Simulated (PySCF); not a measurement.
C4H10SSi2 (SMILES C=C[Si]1(S[SiH3])CC1)

```yaml
atoms:
  - { symbol: C, position_ang: [-2.2870, -2.2104, 0.3064] }
  - { symbol: C, position_ang: [-2.1282, -0.9225, 0.0418] }
  - { symbol: Si, position_ang: [-0.4784, -0.0545, 0.0537] }
  - { symbol: S, position_ang: [1.1130, -1.4266, 0.5435] }
  - { symbol: Si, position_ang: [2.9168, -0.3441, 0.1291] }
  - { symbol: C, position_ang: [-0.3405, 1.7768, 0.4822] }
  - { symbol: C, position_ang: [-0.1551, 1.4638, -1.0163] }
  - { symbol: H, position_ang: [-3.2549, -2.6861, 0.2924] }
  - { symbol: H, position_ang: [-1.4463, -2.8390, 0.5487] }
  - { symbol: H, position_ang: [-2.9899, -0.3138, -0.1964] }
  - { symbol: H, position_ang: [3.9489, -1.2564, 0.5871] }
  - { symbol: H, position_ang: [2.8996, 0.9031, 0.8823] }
  - { symbol: H, position_ang: [2.9846, -0.0897, -1.3042] }
  - { symbol: H, position_ang: [0.5303, 2.1648, 0.9916] }
  - { symbol: H, position_ang: [-1.2248, 2.3443, 0.7331] }
  - { symbol: H, position_ang: [-0.9260, 1.8447, -1.6702] }
  - { symbol: H, position_ang: [0.8310, 1.6578, -1.4150] }
```

Geometry: GFN2-xTB.

The calculation used PBE0/pcSseg-1, SCF density, gas phase, non-relativistic in PySCF.

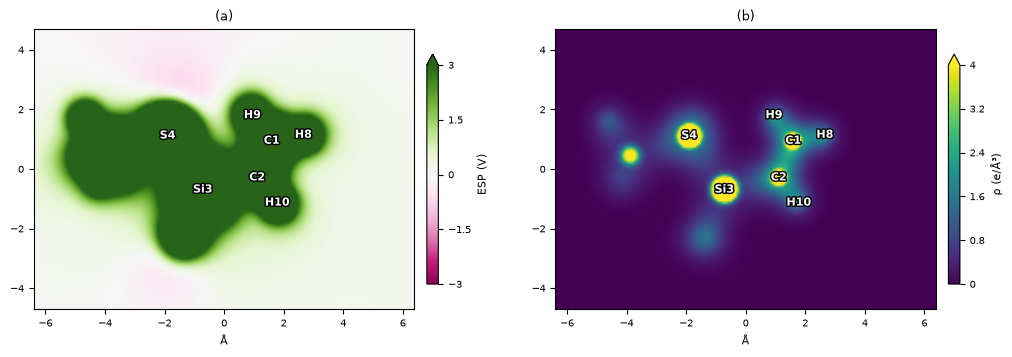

Figure 1. (a) molecular electrostatic potential; (b) electron density on the plane of atoms Si3, C2 and H10.

Describe what can be read from this map.

Answer. Atoms in the plane: C, Si, S and H.
C–C (1.32 Å): the density is about 2.3 e/Å³ at the midpoint.
C–Si (1.86 Å): the density is about 0.96 e/Å³ at the midpoint.
Si–S (2.16 Å): ρ at the midpoint is about 0.8 e/Å³.
C–H (1.08 Å): ρ is about 2 e/Å³ halfway.
In this plane, outside the dense part of the molecule, the potential is most negative (−0.7 V) near S4.

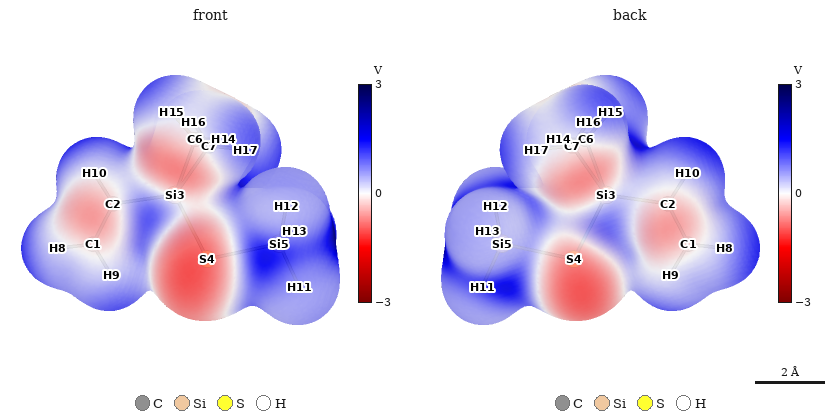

Figure 2. The electrostatic potential painted on the density surface at 0.004 e/bohr³, seen from the front and from behind; red is negative and blue positive.

Which sites attract a positive test charge, and which a negative one?

Answer. A positive charge is drawn to the negative regions and a negative charge to the positive ones. The most negative region (about −1.0 V, or −23 kcal/mol for a unit charge) lies over S4, the most positive (about +2.4 V, or +55 kcal/mol for a unit charge) over Si5.

Cost: a run of the PBE0/pcSseg-1 NMR shielding calculation behind this (17 atoms in its input) took 30 s on one thread of Intel Xeon 6975P-C, with a peak memory of 0.84 GiB. The host was shared, so the time is rough.
